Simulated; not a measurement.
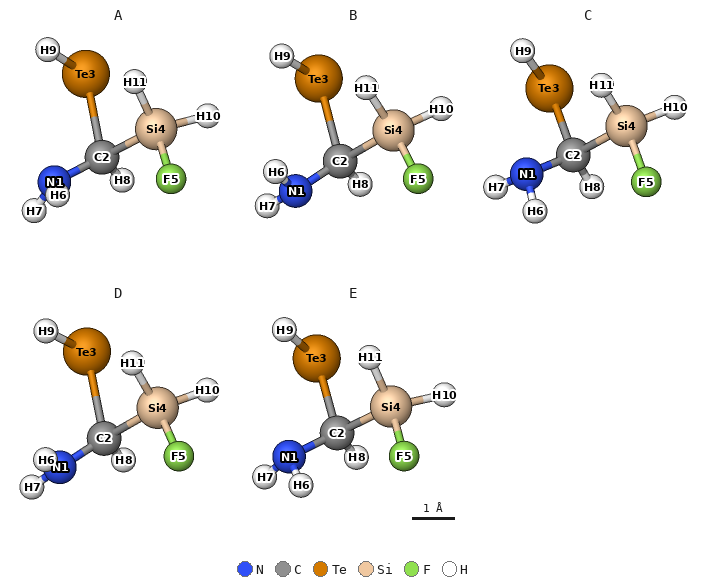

5 geometries from one relaxation of CH6FNSiTe, in shuffled order. The picture is a ball-and-stick view, seen at a tilt.

The run was meant to prepare an end point of a later path (inversion) calculation, from a guessed geometry; whether the relaxed structure still is that end point isn't judged here.

These are results of RKS PBE-D4/def2-SVP, not measurements. (no spin polarisation; force threshold 0.015 eV/Å; at most 40 steps)

> Put them in the order of the run, from the start to the converged end.

C, E, A, D, B. They are steps 0, 3, 14, 19, 28, at +0.725 eV, +0.205 eV, +0.169 eV, +0.067 eV relative to the last. The largest move after the best rigid fit is that of H6, 1.13 Å. By element the largest moves are H 1.13 Å, N 0.43 Å, Te 0.32 Å, F 0.18 Å, C 0.16 Å, Si 0.12 Å. Near-neighbour distances that change, for instance: C2–Te3 2.141 → 2.365 Å, Te3–H9 1.795 → 1.682 Å, Si4–H11 1.423 → 1.500 Å, Si4–F5 1.725 → 1.649 Å. Bond angles that change, for instance: Te3–C2–Si4 107.5° → 97.3°, N1–C2–Si4 109.2° → 118.6°, Te3–C2–H8 107.2° → 98.3°. Over 25 accepted moves (28 points after the start) the energy falls by 0.725 eV. The largest force component goes from 2.8 to 0.0072 eV/Å. The line search rejected the trial steps at points 9, 11, 18 of the run, counted from 0.

Run time: the PBE-D4/def2-SVP relaxation behind this (11 atoms in its input) took 63 s of wall time on 2 threads of Intel Xeon Platinum 8488C (Sapphire Rapids), with a peak memory of 0.2 GiB. The command was `dft run input.yaml --threads 2 --pin off --max-ram 3072MiB --backend cpu --events-out ev --progress --plain --runs-dir out`. The host was shared with other jobs. The program was a development build.
